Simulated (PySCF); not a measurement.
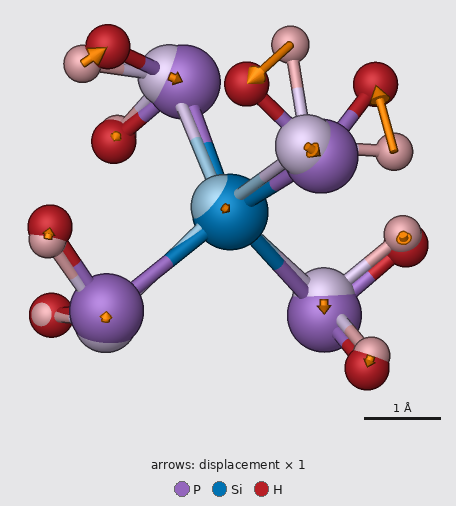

A relaxation of SiP4H8. The starting structure is drawn faded, the final one solid; orange arrows show the displacements, at their true length. The two geometries are superimposed by the best rigid fit.

A ball-and-stick model, seen at a tilt.

The start comes from GFN2-xTB. Its atoms were then displaced at random by about 0.03 Å.

These are results of PBE0-D3(BJ)/def2-SVP geometry optimisation, gas phase (PySCF), not measurements. 

Which element moves most?

Hydrogen: up to 1.03 Å, against 0.28 Å for phosphorus.

What happened in the run?

The largest moves after the best rigid fit, 1.03 Å, are those of H atoms. Largest moves by element: H 1.03 Å, P 0.28 Å, Si 0.12 Å. Near-neighbour distances that change, for instance: H–P 1.261 → 1.430 Å, H–P 1.341 → 1.430 Å, P–Si 2.334 → 2.268 Å, H–P 1.468 → 1.429 Å. Among the angles between lasting bonds that change: H–P–H 87.0° → 94.0°, Si–P–H 89.9° → 93.8°, H–P–H 90.4° → 93.8°. Among other motions, groups turn about P–Si by about 55°. After 14 geometry steps the energy has fallen by 0.838 eV.

The PBE0-D3(BJ)/def2-SVP geometry optimisation behind this (13 atoms in its input) took 1.9 min of wall time on one thread of Arm Neoverse V1, with a peak memory of 0.52 GiB. The host was shared, so the time is rough.
